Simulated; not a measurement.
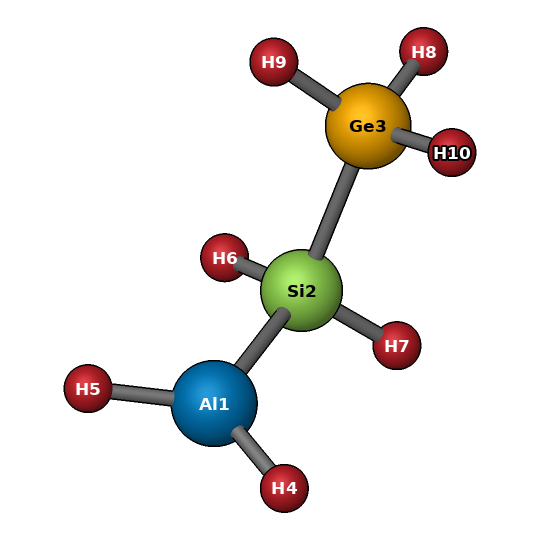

The questions are on Mulliken charges. The geometry was computed by an optimisation with PBE0-D4/def2-TZVP. Method: RKS B3LYP-D4/def2-TZVPP.

Give the Mulliken charges atom by atom.

```json
{"atom": "Al1", "value (e)": "0.42"}
{"atom": "Si2", "value (e)": "0.00"}
{"atom": "Ge3", "value (e)": "−0.01"}
{"atom": "H4", "value (e)": "−0.14"}
{"atom": "H5", "value (e)": "−0.14"}
{"atom": "H6", "value (e)": "−0.06"}
{"atom": "H7", "value (e)": "−0.06"}
{"atom": "H8", "value (e)": "−0.01"}
{"atom": "H9", "value (e)": "−0.01"}
{"atom": "H10", "value (e)": "−0.01"}
```

Mulliken values depend strongly on the basis set and can even reverse the polarity of a bond.

A run of the B3LYP-D4/def2-TZVPP single point behind this (10 atoms in its input) took 6.5 s of wall time on 2 threads of Arm Neoverse V2. The host was shared, so the time is rough. The program was a development build.
